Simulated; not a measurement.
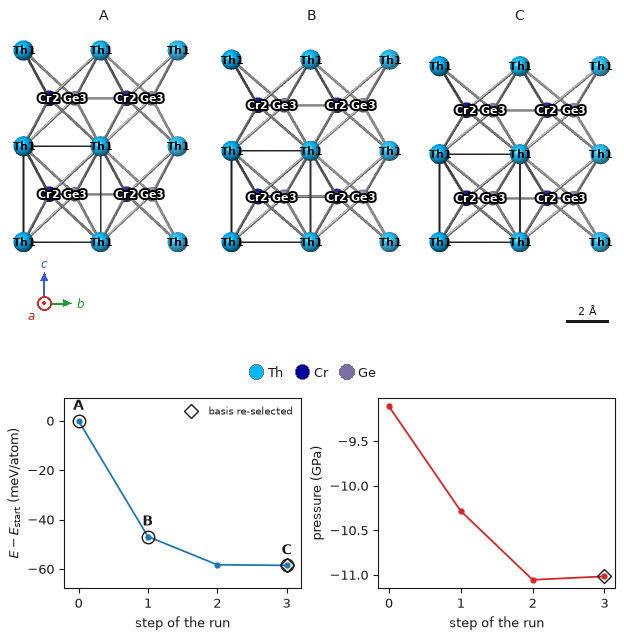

Frames of a relaxation of crystalline ThCrGe (built on the BaPtSb type) (coarse preliminary run), marked on the history of the run. A ball-and-stick model of the cell of the calculation, repeated 1 × 2 × 2 with one cell outlined, seen along the a axis.

The calculation used DFT PBEsol, scalar-relativistic, plane waves, PAW.

The input:
```yaml
crystal:
  lattice:
    - [4.3213499079, 0.0, 0.0]
    - [-2.160674954, 3.7423987989, 0.0]
    - [0.0, 0.0, 4.6539080376]
  atoms:
    - { symbol: Th, position: [0.0, 0.0, 0.0] }
    - { symbol: Cr, position: [0.6666666667, 0.3333333333, 0.5], spin: 3.48 }
    - { symbol: Ge, position: [0.3333333333, 0.6666666667, 0.5] }
basis:
  ecutwfc: 420
  ecutrho_ratio: 4
kpoints:
  mp_grid: { grid: [6, 6, 4] }
hamiltonian:
  xc: pbesol
scf:
  occupations: { method: gaussian, width: 0.05 }
  lower_state_search: "off"
output:
  forces: true
  stress: true
  eigenvalues: true
  populations: true
magnetization:
  spin_polarized: true
relax:
  f_tol: 0.04
  max_steps: 40
  cell: { stress_tol: 0.4, fix: [volume] }
checkpoint:
  read: start.run
  write: ck
  compress: false
  write_wavefunctions: false
  write_every: 100000
```

Command:
```bash
dft run input.yaml --threads 4 --pin off --max-ram 4096MiB --backend cpu --events-out ev --progress --plain --runs-dir out
```

Q: What happens along the run?

A: After 2 accepted moves (3 points after the start) the energy has fallen by 58.5 meV per atom. All forces vanish by symmetry, so only the cell relaxes. Pressure: −9.11 GPa at the start and −11.02 GPa at the end. The SCF was repeated once at an unchanged geometry on a basis and grid sized afresh for the cell, which shifted the energy by 0.2 meV per atom at most. The atoms keep their places relative to the cell (all moves are under 0.005 Å). The drawn cell changes at constant volume: a = b 4.321 → 4.511 Å (+4.4 %), c 4.654 → 4.271 Å (−8.2 %). Some distances before and after: Cr2–Ge3 2.495 → 2.604 Å, Th1–Ge3 3.412 → 3.368 Å, Th1–Cr2 3.412 → 3.368 Å. The space group stays P-6m2 (No. 187). The run took roughly 50 core-seconds on a shared host. From step 0 to 1: energy −46.8 meV per atom. From step 1 to 3: energy −11.7 meV per atom.
